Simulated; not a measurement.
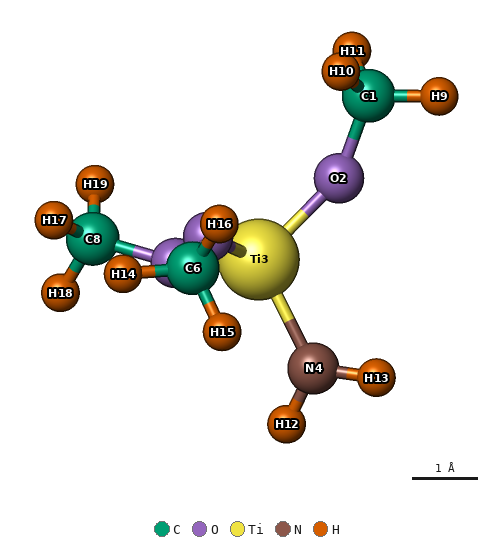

Fig. 1: The structure as given in the input (ball-and-stick view, seen at a tilt; atoms are numbered from 1 in the order of the input). Sticks mark near contacts. Bond lengths as drawn: C–H 1.10 Å, C–O 1.39 Å, H–N 1.01 Å, N–Ti 1.89 Å and O–Ti 1.79 Å.

**Two runs on C₃H₁₁NO₃Ti**

System: C₃H₁₁NO₃Ti, SMILES C[O][Ti]([NH2])([O]C)[O]C.
Method of the first run: RKS PBE0-D4/def2-TZVPP.

The geometry comes from this level: PBE0-D4/def2-TZVP. Text and figures count atoms from 1; the logs count them from 0 in places.

### Input, the first run
```yaml
crystal:
  periodic: [false, false, false]
  atoms:
    - {symbol: C, position_ang: [-1.427780, -1.534405, 2.112549]}
    - {symbol: O, position_ang: [-1.411892, -0.912327, 0.871014]}
    - {symbol: Ti, position_ang: [-0.497996, 0.047083, -0.332138]}
    - {symbol: N, position_ang: [-1.665885, 1.305434, -1.124745]}
    - {symbol: O, position_ang: [0.805669, 0.905906, 0.547651]}
    - {symbol: C, position_ang: [1.310926, 2.156063, 0.887229]}
    - {symbol: O, position_ang: [0.276983, -0.917666, -1.625188]}
    - {symbol: C, position_ang: [1.423837, -1.539800, -2.100824]}
    - {symbol: H, position_ang: [-2.396322, -1.375131, 2.599268]}
    - {symbol: H, position_ang: [-0.643383, -1.134807, 2.766588]}
    - {symbol: H, position_ang: [-1.273431, -2.614132, 2.006068]}
    - {symbol: H, position_ang: [-1.600298, 1.624176, -2.080704]}
    - {symbol: H, position_ang: [-2.528270, 1.626625, -0.708929]}
    - {symbol: H, position_ang: [2.332997, 2.268076, 0.508066]}
    - {symbol: H, position_ang: [0.694487, 2.959643, 0.467767]}
    - {symbol: H, position_ang: [1.337975, 2.271351, 1.976691]}
    - {symbol: H, position_ang: [2.322278, -1.141197, -1.614326]}
    - {symbol: H, position_ang: [1.516778, -1.379564, -3.180644]}
    - {symbol: H, position_ang: [1.381526, -2.619628, -1.918892]}
basis:
  gaussian: {orbitals: def2-TZVPP}
hamiltonian: {xc: pbe0, dispersion: d4}
output: {orbitals: {seedname: orbitals}}
```

Command:
```bash
dft run in.yaml --threads 4 --pin off --events-out ev --progress --plain --max-ram 66560MiB --backend cuda --devices 0, --max-vram 37GiB
```

Hardware: 4 CPU threads, shared host.

### Output (the first run)
```
Functional definition: PBE0
  parameter a = 0.25
  parameter kappa = 0.804
  parameter beta = 0.06672455060314922
  exchange = (1 - a)*pbe_x(kappa = kappa, mu = beta*pi^2/3) + a*exact_x
  correlation = pbe_c(beta = beta)
2309 factors; their error is unknown
mean field evaluation 1: about -34005.4058 eV, gradient 1.1e2 eV
mean field evaluation 2: about -33775.4784 eV, gradient 4.4e2 eV
mean field evaluation 4: about -34026.3030 eV, gradient 3.1e1 eV
mean field evaluation 8: about -34028.0546 eV, gradient 1.1e-1 eV
mean field evaluation 16: about -34028.1788 eV, gradient 3.0e-4 eV
mean field -34028.17882253 eV, -1250.5125065999 hartree, gradient 7.4e-5 eV, S^2 0.000000; 0 other end points of the search recorded, 0 dependent functions left out
reference -34028.17887193 eV, -1250.5125084155 hartree; 41, 41 occupied and 394, 394 virtual orbitals, 2309 factors
Total energy: -34028.53538837 eV, -1250.5256101530 hartree
```

For the second run the input was changed thus:
```diff
-  gaussian: {orbitals: def2-TZVPP}
+  gaussian: {orbitals: def2-SVP}
```

Predict how the results change.

The total energy of the second run is 363.8 kcal/mol higher, which measures the change of settings and not a stability. The HOMO goes from −7.04 to −6.78 eV. The LUMO goes from −0.67 to −0.54 eV. The basis functions go from 435 to 184.

### Output (the second run)
```
Functional definition: PBE0
  parameter a = 0.25
  parameter kappa = 0.804
  parameter beta = 0.06672455060314922
  exchange = (1 - a)*pbe_x(kappa = kappa, mu = beta*pi^2/3) + a*exact_x
  correlation = pbe_c(beta = beta)
2168 factors; their error is unknown
mean field evaluation 1: about -33992.7469 eV, gradient 9.8e1 eV
mean field evaluation 2: about -33736.7096 eV, gradient 4.0e2 eV
mean field evaluation 4: about -34010.7240 eV, gradient 2.7e1 eV
mean field evaluation 8: about -34012.3264 eV, gradient 8.2e-2 eV
mean field evaluation 16: about -34012.4012 eV, gradient 8.0e-5 eV
mean field -34012.40121799 eV, -1249.9326903277 hartree, gradient 8.0e-5 eV, S^2 0.000000; 0 other end points of the search recorded, 0 dependent functions left out
reference -34012.40127926 eV, -1249.9326925793 hartree; 41, 41 occupied and 143, 143 virtual orbitals, 2168 factors
Total energy: -34012.75779570 eV, -1249.9457943168 hartree
```

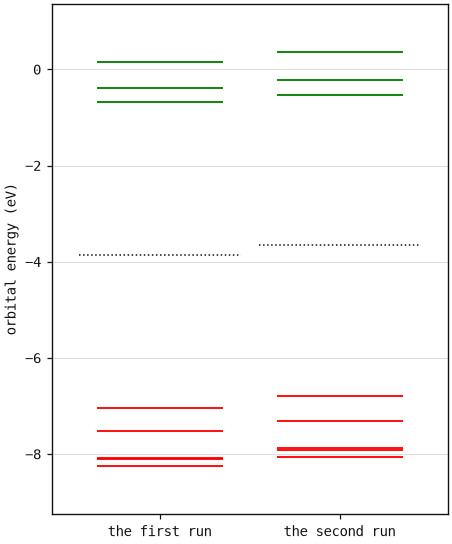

Fig. 2: The five highest filled and three lowest empty orbital energies of the two runs; the dotted lines part filled from empty levels. The HOMO–LUMO gap is 6.38 eV in the first run and 6.25 eV in the second run.

### The two runs side by side

```tsv
quantity	the first run	the second run
outcome	converged	converged
total energy (hartree)	−1250.525610	−1249.945794
HOMO (eV)	−7.04	−6.78
LUMO (eV)	−0.67	−0.54
basis functions	435	184
wall time (shared host)	6 s	2.8 s
```

Hardware used for the timed runs behind this: 4 threads of AMD EPYC 7R13, plus one NVIDIA H100 GPU for one of the runs. The machines and some GPUs were shared, and the program was a development build.
